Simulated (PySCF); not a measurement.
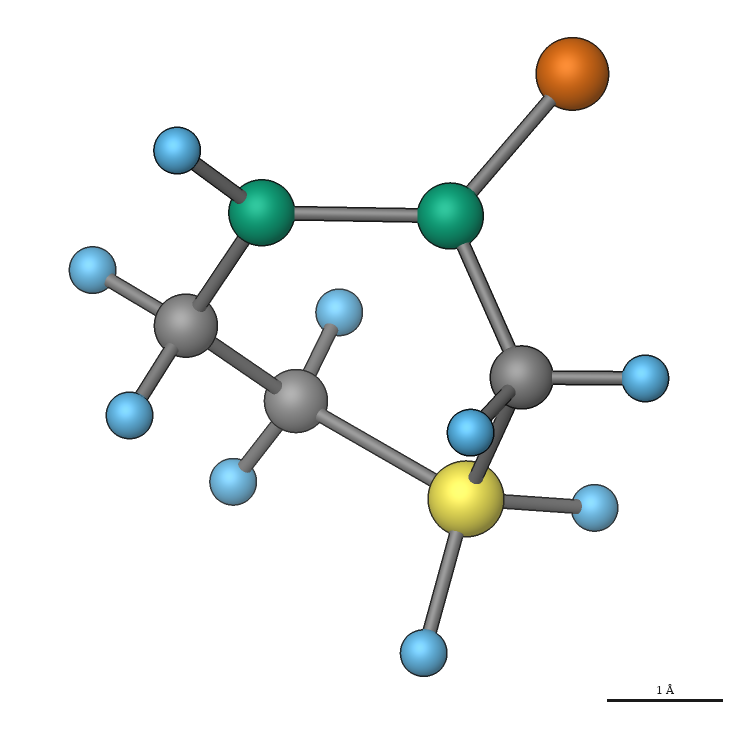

A ball-and-stick model of a molecule. Colours: chlorine orange, boron teal, carbon grey, silicon yellow, hydrogen blue.

Computed geometry: GFN2-xTB optimisation. No frequency run is at hand to confirm it as a minimum.

**What is the molecular formula?**

C₃H₉B₂ClSi, 16 atoms: 3 carbon, 9 hydrogen, 2 boron, 1 chlorine and 1 silicon.

**Name functional groups in it.**

Among them: Si–H bond, B–H bond.

**Count the bonded pairs by element.**

6 C–H, 2 C–B, 2 C–Si, 2 Si–H, 1 B–Cl, 1 B–B, 1 C–C, 1 B–H.

**Does it have rings?**

Independent rings (smallest set): 1 of 6 members.

More results for the same structure follow; atom numbers are the same in all pictures, views and colours differ.

Shape

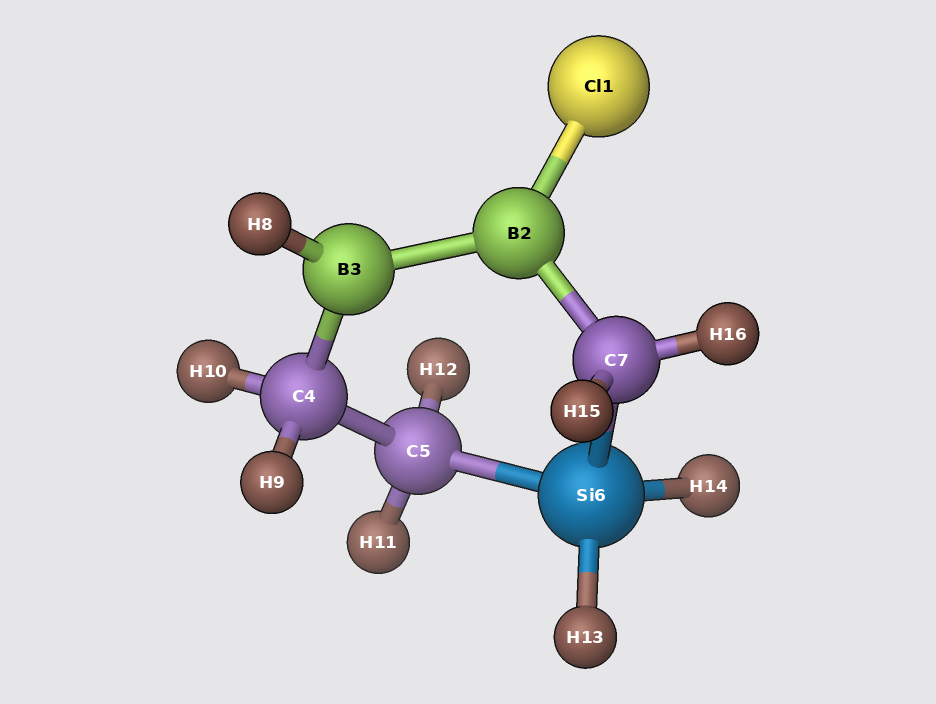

Numbered structure. No frequency run is at hand to confirm it as a minimum.

What are the angles Cl1–B2–B3, B2–B3–C4, B2–B3–H8, B2–C7–H16, B3–C4–H9, B3–C4–H10, C4–C5–Si6, C4–C5–H11, C5–C4–H10, C5–Si6–H13, C5–Si6–H14, Si6–C5–H11?

```json
{"angle": "Cl1–B2–B3", "degrees": "126.8"}
{"angle": "B2–B3–C4", "degrees": "114.6"}
{"angle": "B2–B3–H8", "degrees": "129.0"}
{"angle": "B2–C7–H16", "degrees": "115.2"}
{"angle": "B3–C4–H9", "degrees": "106.2"}
{"angle": "B3–C4–H10", "degrees": "111.4"}
{"angle": "C4–C5–Si6", "degrees": "113.1"}
{"angle": "C4–C5–H11", "degrees": "109.8"}
{"angle": "C5–C4–H10", "degrees": "109.2"}
{"angle": "C5–Si6–H13", "degrees": "110.7"}
{"angle": "C5–Si6–H14", "degrees": "109.7"}
{"angle": "Si6–C5–H11", "degrees": "110.7"}
```

Dipole moment

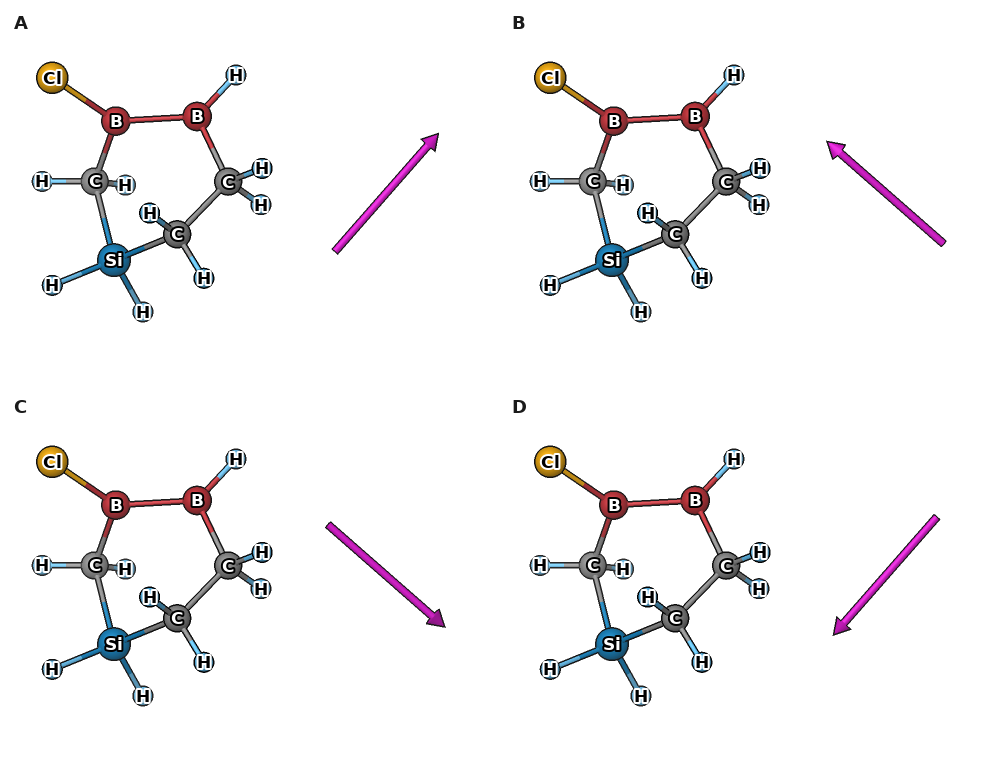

The same molecule four times, each with an arrow. No frequency run is at hand to confirm it as a minimum. Properties computed with B3LYP/pcJ-1, gas phase (PySCF 2.14.0).

**Which arrow points along the dipole moment, from the negative to the positive end?**

C. The dipole moment is 1.57 D.

Spin–spin coupling

No frequency run is at hand to confirm it as a minimum. Properties computed with B3LYP/pcJ-1 indirect spin-spin coupling, non-relativistic, gas phase (PySCF 2.14.0). Isotopes: 11B, 13C, 1H, 29Si.

Give the spin–spin coupling constants of these pairs, with the number of bonds between them: B3/H8, Si6/C7, B2/H8, B3/Si6.

```tsv
pair	bonds apart	J (Hz)
B3, H8	1	124.2
Si6, C7	1	−27.1
B2, H8	2	8.6
B3, Si6	3	−2.2
```

Quadrupole coupling

No frequency run is at hand to confirm it as a minimum. Electric field gradients from the ground-state density, B3LYP/pcJ-1 (PySCF 2.14.0), non-relativistic apart from any core potentials.

Give the largest field-gradient component, the quadrupole coupling constant and the asymmetry for 35Cl at Cl1 (Q = −81.7 mb), 11B at B2 (Q = 40.59 mb), 11B at B3 (Q = 40.59 mb).

```
atom  V_zz (a.u.)  e²qQ/h (MHz)     η
 Cl1        1.883         −36.2  0.87
  B2        0.467          4.45  0.73
  B3        0.631          6.02  0.14
```

The geometry is semi-empirical. Around B, Si such bond lengths and angles can be off by a tenth of an ångström or more and by several degrees, and values that hang on the shape move with them.

Timing: the B3LYP/pcJ-1 indirect spin-spin coupling run behind this (16 atoms in its input) needed 3 min of wall time on one thread of Arm Neoverse N1, with a peak memory of 1.2 GiB. The host was shared with other jobs, which can slow a run.
